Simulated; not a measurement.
# Simulated STM of Cu(110)-(1x2) missing row, part 2 of 3

Aim: Tersoff-Hamann images and vacuum spectra of Cu(110)-(1x2) missing row.

Plane-wave DFT, PBE-D3(BJ), built-in PAW (the session's first sound run).

So far, work function, upper face (eV): step 2 (relaxation) 4.55.

## Step 3: Images and spectra

This step: plane-wave DFT, PBE-D3(BJ), built-in PAW; Tersoff-Hamann images.

In the Tersoff-Hamann model the current follows the density of the states between the Fermi level and the bias, at the tip's place. That density is a faint tail, so the mesh is dense, empty bands are added and converged tightly, and narrow windows give the spectrum.

input.yaml reads:

```yaml
crystal:
  lattice:
    - [7.22, 0.0, 0.0]
    - [0.0, 2.5526554801, 0.0]
    - [0.0, 0.0, 22.1053109602]
  atoms:
    - { symbol: Cu, position: [0.0, 0.0, 0.384522978] }
    - { symbol: Cu, position: [0.5, 0.0, 0.384522978] }
    - { symbol: Cu, position: [0.25, 0.5, 0.442261489] }
    - { symbol: Cu, position: [0.75, 0.5, 0.442261489] }
    - { symbol: Cu, position: [0.0, 0.0, 0.4977827025] }
    - { symbol: Cu, position: [0.5, 0.0, 0.5009492334] }
    - { symbol: Cu, position: [0.2544770604, 0.5, 0.5562402429] }
    - { symbol: Cu, position: [0.7455229396, 0.5, 0.5562402429] }
    - { symbol: Cu, position: [0.0, 0.0, 0.6072900801] }
kpoints:
  mp_grid: { grid: [8, 24, 1] }
hamiltonian:
  xc: pbe
  dispersion: d3bj
scf:
  occupations: { method: fermi_dirac, width: 0.05 }
  convergence: { dr2_threshold: 1.0e-09 }
  n_extra_bands: 20
efield:
  axis: 3
  dipole_correction: true
  ramp_position: 0.97
  ramp_width: 0.06
output:
  band_densities:
    - { e_range: [-0.3, 0] }
    - { e_range: [-1.0, 0] }
    - { e_range: [-2.0, 0] }
    - { e_range: [0, 0.3] }
    - { e_range: [0, 1.0] }
    - { e_range: [0, 2.0] }
    - { e_range: [-2.0, -1.8] }
    - { e_range: [-1.8, -1.6] }
    - { e_range: [-1.6, -1.4] }
    - { e_range: [-1.4, -1.2] }
    - { e_range: [-1.2, -1.0] }
    - { e_range: [-1.0, -0.8] }
    - { e_range: [-0.8, -0.6] }
    - { e_range: [-0.6, -0.4] }
    - { e_range: [-0.4, -0.2] }
    - { e_range: [-0.2, 0.0] }
    - { e_range: [0.0, 0.2] }
    - { e_range: [0.2, 0.4] }
    - { e_range: [0.4, 0.6] }
    - { e_range: [0.6, 0.8] }
    - { e_range: [0.8, 1.0] }
    - { e_range: [1.0, 1.2] }
    - { e_range: [1.2, 1.4] }
    - { e_range: [1.4, 1.6] }
    - { e_range: [1.6, 1.8] }
    - { e_range: [1.8, 2.0] }
  band_residual_tolerance: 0.0001
  dos: { projected: true, e_range: [-5, 4] }
  write_potential: true
  write_density: true
  volumetric_format: npy
```

Command:

```console
dft run input.yaml --threads 4 --pin off --max-ram 6144MiB --backend cpu --events-out ev --progress --plain --runs-dir out
```

Numbers of over 12 decimals in the logs are rounded to 6 here.

Log:

```text
[...]
Crystal: 9 atoms, lattice volume = 407.405 Å³
Basis set: ecut = 420 eV, 7981 PW (Γ)
Bands: 106, of which v1, the nominal top of the filled ones, is band 86 counted from 1 (85 counted from 0)
Symmetry: 4 space group operations
[...]
k-points: 65 of 192
[...]
SCF iter   1: F=—  HF=-59626.123753 eV  |F-HF|=—  |Δ(HF+E_count)|=         —  Δρ=1.96e-3  dr2=1.06e-1  ethr=1.77e-3  p=-0.026 e·Å  D=-1.14e-2 V/Å  ΔV_dip=0.25 eV  dr2_dipole=1.22e-2  V_vac-E_F(+/−)=4.50/4.25 eV  ⟨swp⟩=8.6  Hψ=30746  notcnv=0  defer=445
[...]
SCF iter  13: F=-59626.131611 eV  HF=-59626.131611 eV  |F-HF|=1.11e-9  |Δ(HF+E_count)|=   1.47e-8  Δρ=2.81e-7  dr2=2.10e-10  ethr=1.00e-12  p=-0.016 e·Å  D=-6.95e-3 V/Å  ΔV_dip=0.15 eV  dr2_dipole=1.34e-12  V_vac-E_F(+/−)=4.55/4.40 eV  ⟨swp⟩=20.2  Hψ=32937  notcnv=0
SCF 1 converged in 13 iterations: F = -59626.131611 eV  dr2 = 2.10e-10
[...]
WARN: The output density's exchange-correlation potential varies sharply where the density is thin. Do not read a vacuum level from v_tot or v_xc, or from such a field of the output density. On a cell that repeats whose density bears no net charge and no dipole along the vacuum's axis use v_es (v_loc + v_h of the components); under efield.dipole_correction with no amplitude use v_es + v_field, which holds any externa [...]
SCF converged after 13 iterations
Free energy (F): -59626.131611 eV
[...]
Internal energy: -59626.105930 eV  (E = F + TS)
E sigma→0 (E₀):  -59626.118770 eV
Entropy (-TS):   -0.025681 eV (-2.853 meV/atom)
Fermi energy:    1.099844 eV
Dipole field:    D = -0.006949 V/Å  (p = -0.015646 e·Å, saw-weighted, corrected)
Work function:   Φ+ = 4.5536 eV   Φ− = 4.4000 eV
[...]
--- Band table (eV; the first three rows and the last of 65) ---
  k-point 0: bands = [... 82 lower, -0.3752, -0.3270, -0.2337, -0.2288, 0.1853, 0.3858, 1.5048, 1.9573, ... 16 higher]
  k-point 1: bands = [... 82 lower, -0.3935, -0.3361, -0.2709, -0.1506, 0.2894, 0.4509, 1.6097, 1.9983, ... 16 higher]
  k-point 2: bands = [... 82 lower, -0.3702, -0.3569, -0.3268, -0.0198, 0.5137, 0.6255, 1.8904, 2.1192, ... 16 higher]
  k-point 64: bands = [... 82 lower, 1.3306, 1.3460, 1.3828, 2.7395, 2.9031, 3.1986, 3.4091, 4.3546, ... 16 higher]
--- Band densities, each state counted as filled ---
  window                                       electrons  max residual (eV)  cut levels
  e_range: [-0.3, 0]                            0.854167             1.5e-6           0
  e_range: [-1, 0]                              3.104167             2.8e-6           0
  e_range: [-2, 0]                             32.052083             2.8e-6           0
  e_range: [0, 0.3]                             0.937500             4.2e-5           0
  e_range: [0, 1]                               3.072917             4.4e-5           0
  e_range: [0, 2]                               6.218750             4.4e-5           0
  e_range: [-2, -1.8]                           7.520833             2.1e-6           0
  e_range: [-1.8, -1.6]                         9.958333             1.5e-6           0
  e_range: [-1.6, -1.4]                         9.062500             1.5e-6           0
  e_range: [-1.4, -1.2]                         1.572917             1.4e-6           0
  e_range: [-1.2, -1]                           0.833333             9.2e-7           0
  e_range: [-1, -0.8]                           0.708333             1.0e-6           0
  e_range: [-0.8, -0.6]                         0.468750             1.1e-6           0
  e_range: [-0.6, -0.4]                         0.697917             2.8e-6           0
  e_range: [-0.4, -0.2]                         0.687500             1.5e-6           0
  e_range: [-0.2, 0]                            0.541667             1.5e-6           0
  e_range: [0, 0.2]                             0.635417             4.0e-5           0
  e_range: [0.2, 0.4]                           0.666667             4.4e-5           0
  e_range: [0.4, 0.6]                           0.583333             3.7e-5           0
  e_range: [0.6, 0.8]                           0.416667             3.4e-5           0
  e_range: [0.8, 1]                             0.770833             3.9e-5           0
  e_range: [1, 1.2]                             0.614583             2.8e-5           0
  e_range: [1.2, 1.4]                           0.697917             3.0e-5           0
  e_range: [1.4, 1.6]                           0.531250             2.5e-5           0
  e_range: [1.6, 1.8]                           0.854167             3.4e-5           0
  e_range: [1.8, 2]                             0.447917             1.9e-5           0
```

Wall time 56 s (4 threads of Intel Xeon 6975P-C (Granite Rapids), shared host); peak memory 3.1 GiB; 3.6 min of CPU time.

In the SCF lines HF is the Harris–Foulkes energy and dr2 the Hartree energy of the density residual, in eV; the loop may stop once dr2 is under the threshold and the program's other checks hold. Hψ counts applications of the Hamiltonian.

This step gave:

```
energy at zero smearing        : -59626.1188 eV
work function, upper face      : 4.554 eV
work function, lower face      : 4.400 eV
dipole along the normal        : -0.01565 e·Å
decay constant at -0.3 V       : 1.207 Å⁻¹
decay constant at -1 V         : 1.203 Å⁻¹
decay constant at -2 V         : 1.237 Å⁻¹
decay constant at +0.3 V       : 1.202 Å⁻¹
decay constant at +1 V         : 1.093 Å⁻¹
decay constant at +2 V         : 0.9677 Å⁻¹
step between the vacuum levels : 0.1536 eV
```

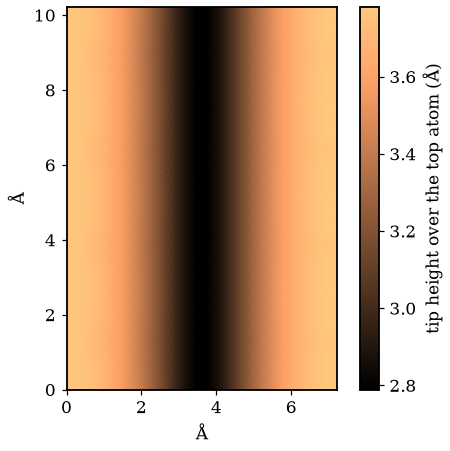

Tip height over the top atom over a1 and a2. Constant current at the density 4.325e-05 e/Å^3, sample bias +1 V. The cell is repeated, with its origin at the lower left corner.

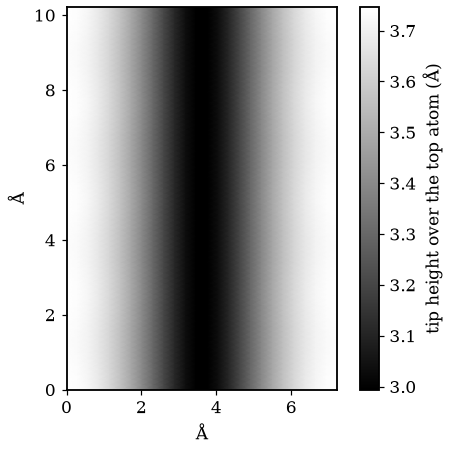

Tip height over the top atom over a1 and a2. Constant current at the density 9.960e-06 e/Å^3, sample bias -0.3 V. The cell is repeated, with its origin at the lower left corner.

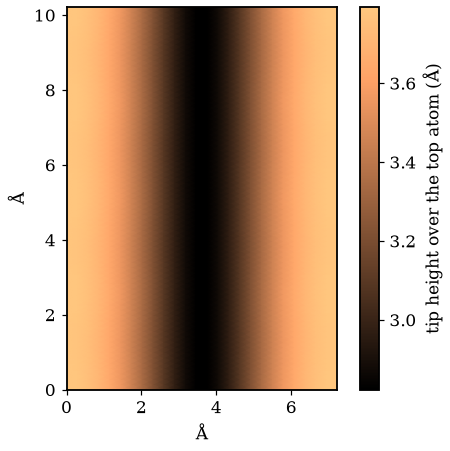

Tip height over the top atom over a1 and a2. Constant current at the density 4.022e-05 e/Å^3, sample bias -1 V. The cell is repeated, with its origin at the lower left corner.

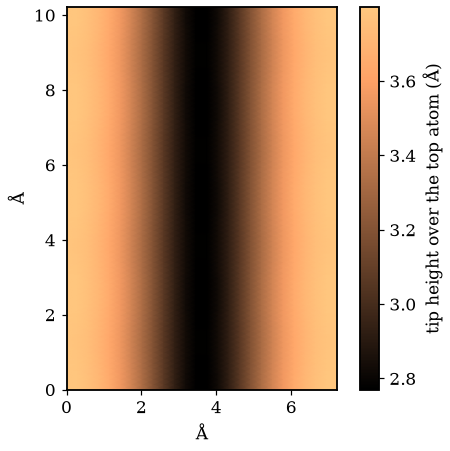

Tip height over the top atom over a1 and a2. Constant current at the density 5.646e-05 e/Å^3, sample bias -2 V. The cell is repeated, with its origin at the lower left corner.

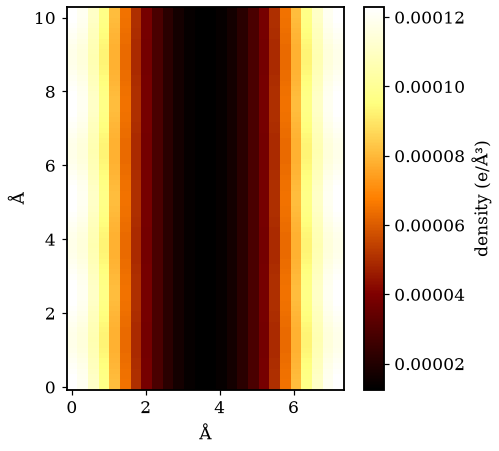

Density over a1 and a2. Constant height 3.5 Å over the top atom, sample bias -2 V. The cell is repeated, with its origin at the lower left corner.

The local density of states 4 A over the top atom by energy, zero at the Fermi level; values in e/(Å³ eV):

```
energy (eV)  mean over the cell  over Cu (atom 9)
      -1.90              5.1e-6            1.1e-5
      -1.70              5.3e-6            1.1e-5
      -1.50              2.4e-6            5.8e-6
      -1.30              2.5e-6            5.9e-6
      -1.10              6.3e-6            1.4e-5
      -0.90              1.7e-5            3.7e-5
      -0.70              1.2e-5            2.6e-5
      -0.50              1.1e-5            2.1e-5
      -0.30              9.1e-6            1.5e-5
      -0.10              1.1e-5            2.0e-5
       0.10              9.2e-6            1.5e-5
       0.30              8.0e-6            1.4e-5
       0.50              1.1e-5            1.9e-5
       0.70              6.3e-6            1.0e-5
       0.90              3.8e-5            7.3e-5
       1.10              1.5e-4            3.0e-4
       1.30              1.0e-4            2.2e-4
       1.50              9.7e-5            1.9e-4
       1.70              7.8e-5            1.5e-4
       1.90              7.1e-5            1.4e-4
```

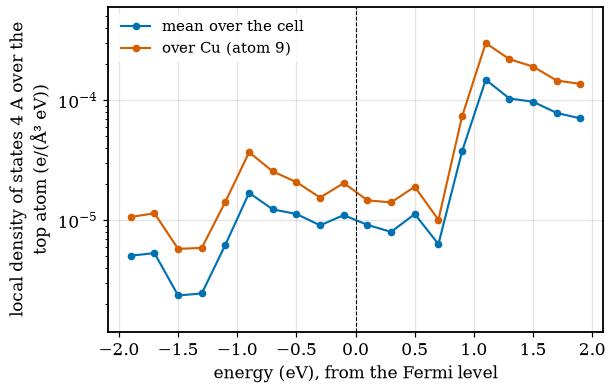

Local density of states 4 A over the top atom against energy.

States from -2 to 0 eV. The planar mean of the window's density by height over the top atom:

```
height over the top atom (Å)  planar mean of the window's density (e/Å³)
                        1.50                                     0.00659
                        1.75                                     0.00373
                        2.00                                     0.00207
                        2.25                                     0.00115
                        2.50                                      6.3e-4
                        2.75                                      3.5e-4
                        3.00                                      1.9e-4
                        3.25                                      1.0e-4
                        3.50                                      5.6e-5
                        3.75                                      3.1e-5
                        4.00                                      1.6e-5
                        4.25                                      8.8e-6
                        4.50                                      4.7e-6
                        4.75                                      2.5e-6
                        5.00                                      1.4e-6
                        5.25                                      7.3e-7
                        5.50                                      3.9e-7
                        5.75                                      2.1e-7
                        6.00                                      1.1e-7
                        6.25                                      6.1e-8
                        6.50                                      3.3e-8
                        6.75                                      1.8e-8
                        7.00                                      9.9e-9
```

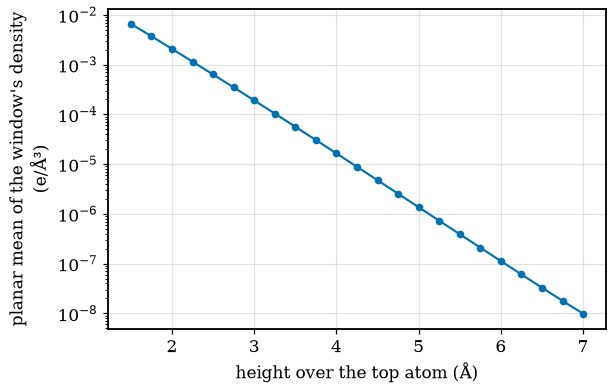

Planar mean of the window's density, plotted against height over the top atom.

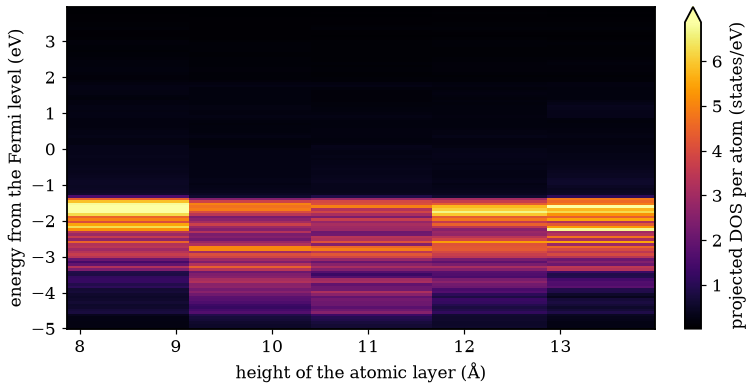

Projected DOS per atom over height of the atomic layer and energy from the Fermi level. Layers: Cu2 Cu2 Cu2 Cu2 Cu from below.

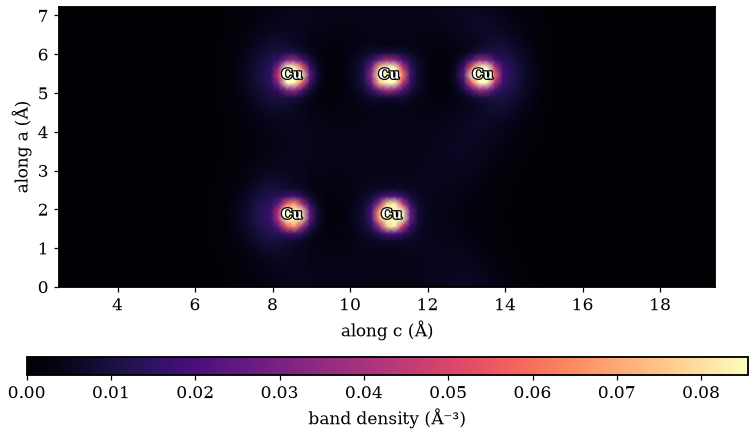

Band density in the ca plane at fractional y = 0.000, with atoms of Cu within 0.2 Å of it. The map starts off the cell's origin, so that atoms lie inside it. The far vacuum is left out of the map.

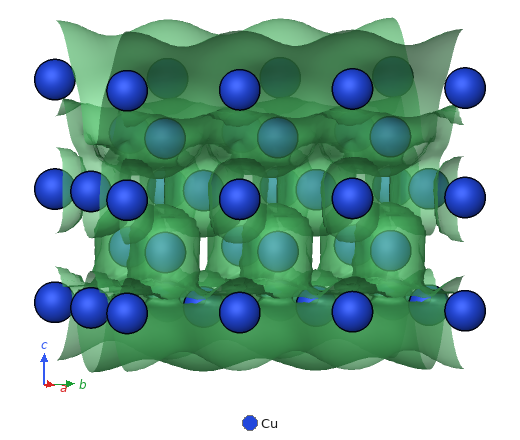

Surface of band density = 0.0042 Å⁻³, which holds about 70 % of the integral of its size. 1×3×1 cells are drawn.

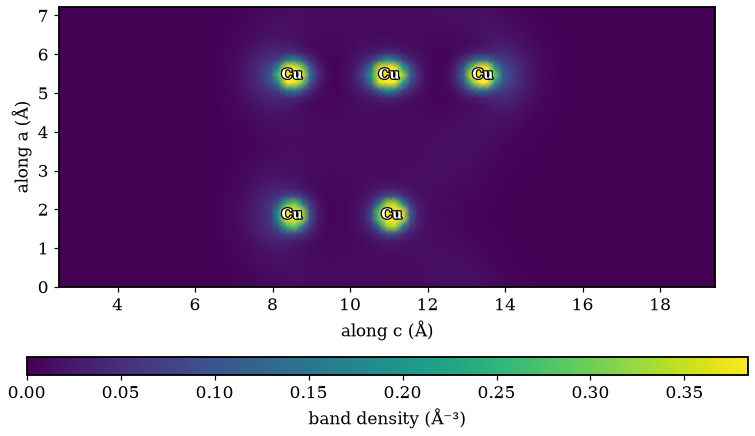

Band density in the ca plane at fractional y = 0.000, with atoms of Cu within 0.2 Å of it. The map starts off the cell's origin, so that atoms lie inside it. The far vacuum is left out of the map.

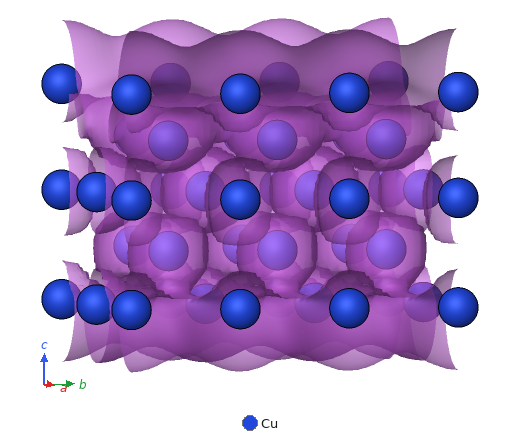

Surface of band density = 0.014 Å⁻³, which holds about 70 % of the integral of its size. 1×3×1 cells are drawn.

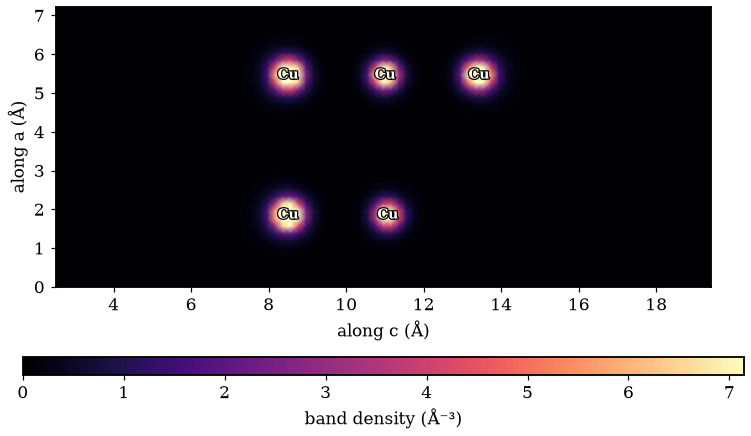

Band density in the ca plane at fractional y = 0.000, with atoms of Cu within 0.2 Å of it. The map starts off the cell's origin, so that atoms lie inside it. The far vacuum is left out of the map.

By hand: a state at energy E under a flat barrier decays with κ = 0.512 √(barrier in eV) Å⁻¹. For the window at +0.3 V the mean barrier is 4.55 − (+0.15) = 4.40 eV, so κ = 1.08 Å⁻¹ for states at the zone centre; the fit gives 1.20 Å⁻¹. It is larger, as for states with momentum along the surface, which decay faster.

Over the biases and setpoints the corrugation runs from 0.74 to 1.4 Å.

## Step 4: Another functional: hamiltonian.xc = "lda"

This step: plane-wave DFT, LDA, built-in PAW; Tersoff-Hamann images, but for the change named below.

The geometry is kept and the functional is LDA; other changes against the main runs: but for the change named below files and no dispersion term, which doesn't act on the electrons.

input.yaml, the sections that differ from step 3:

```yaml
hamiltonian:
  xc: lda
output:
  band_densities: [{ e_range: [-1.0, 0] }, { e_range: [0, 1.0] }]
  write_potential: true
  write_density: true
  volumetric_format: npy
# crystal, kpoints, scf, efield: as in step 3
```

Log:

```text
[...]
Crystal: 9 atoms, lattice volume = 407.405 Å³
Basis set: ecut = 420 eV, 7981 PW (Γ)
Bands: 106, of which v1, the nominal top of the filled ones, is band 86 counted from 1 (85 counted from 0)
Symmetry: 4 space group operations
[...]
k-points: 65 of 192
[...]
SCF iter   1: F=—  HF=-58996.297711 eV  |F-HF|=—  |Δ(HF+E_count)|=         —  Δρ=1.17e-2  dr2=3.58e-1  ethr=1.77e-3  p=-0.026 e·Å  D=-1.14e-2 V/Å  ΔV_dip=0.25 eV  dr2_dipole=1.27e-2  V_vac-E_F(+/−)=4.85/4.60 eV  ⟨swp⟩=8.8  Hψ=31834  notcnv=0  defer=390
[...]
SCF iter  13: F=-58996.234270 eV  HF=-58996.234270 eV  |F-HF|=3.62e-9  |Δ(HF+E_count)|=   1.01e-9  Δρ=3.60e-7  dr2=3.90e-10  ethr=1.00e-12  p=-0.015 e·Å  D=-6.88e-3 V/Å  ΔV_dip=0.15 eV  dr2_dipole=7.16e-12  V_vac-E_F(+/−)=4.91/4.76 eV  ⟨swp⟩=16.5  Hψ=35760  notcnv=0
[...]
SCF 1 converged in 13 iterations: F = -58996.234270 eV  dr2 = 3.90e-10
[...]
SCF converged after 13 iterations
Free energy (F): -58996.234270 eV
[...]
Internal energy: -58996.208424 eV  (E = F + TS)
E sigma→0 (E₀):  -58996.221347 eV
Entropy (-TS):   -0.025846 eV (-2.872 meV/atom)
Fermi energy:    0.719978 eV
Dipole field:    D = -0.006873 V/Å  (p = -0.015474 e·Å, saw-weighted, corrected)
Work function:   Φ+ = 4.9075 eV   Φ− = 4.7555 eV
[...]
--- Band table (eV; the first three rows and the last of 65) ---
  k-point 0: bands = [... 82 lower, -0.7708, -0.7228, -0.6251, -0.6212, -0.1927, 0.0106, 1.1498, 1.5936, ... 16 higher]
  k-point 1: bands = [... 82 lower, -0.7853, -0.7329, -0.6668, -0.5382, -0.0903, 0.0748, 1.2541, 1.6344, ... 16 higher]
  k-point 2: bands = [... 82 lower, -0.7622, -0.7519, -0.7241, -0.4066, 0.1324, 0.2477, 1.5340, 1.7547, ... 16 higher]
  k-point 64: bands = [... 82 lower, 0.9486, 0.9684, 1.0043, 2.3677, 2.5133, 2.8217, 3.0316, 3.9823, ... 16 higher]
--- Band densities, each state counted as filled ---
  window                                       electrons  max residual (eV)  cut levels
  e_range: [-1, 0]                              3.083333             4.3e-6           0
  e_range: [0, 1]                               3.093750             4.7e-4           0
```

Elapsed: 53 s, on 4 threads; peak memory 3.1 GiB.

This step gave:

| Quantity | Value |
| --- | --- |
| energy at zero smearing | -58996.2213 eV |
| work function, upper face | 4.907 eV |
| work function, lower face | 4.756 eV |
| dipole along the normal | -0.01547 e·Å |
| decay constant at -1 V | 1.252 Å⁻¹ |
| decay constant at +1 V | 1.150 Å⁻¹ |
| step between the vacuum levels | 0.1519 eV |

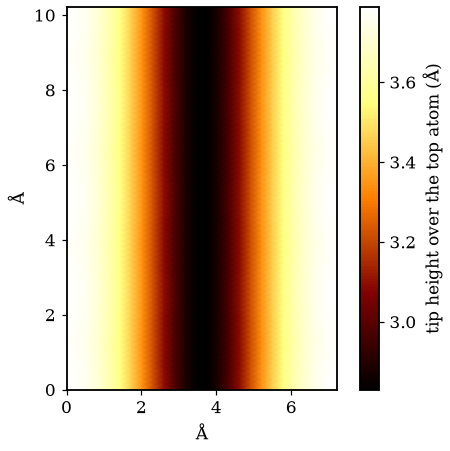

Tip height over the top atom over a1 and a2. Constant current at the density 3.373e-05 e/Å^3, sample bias -1 V. The cell is repeated, with its origin at the lower left corner.

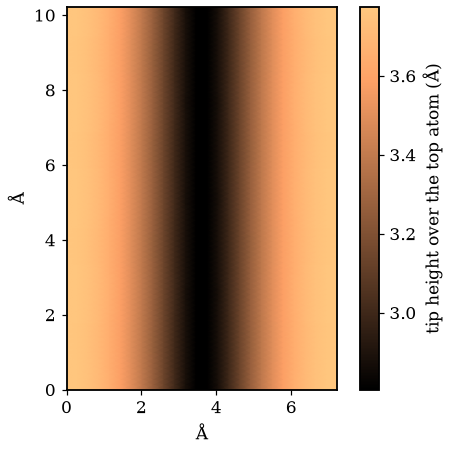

Tip height over the top atom over a1 and a2. Constant current at the density 3.537e-05 e/Å^3, sample bias +1 V. The cell is repeated, with its origin at the lower left corner.

The work function comes to 4.91 eV, +0.35 eV from the first level.

[end of part 2 of 3]

[Logs are printed without paths, hosts, clocks, repeated set-up lines and the standing remarks that a program may print on its own settings, such as how far it seeks lower states.]

[Hosts, paths, dates, database ids (printed as entryN), source tags and the programs' standing remarks are cut or masked in the printed files.]
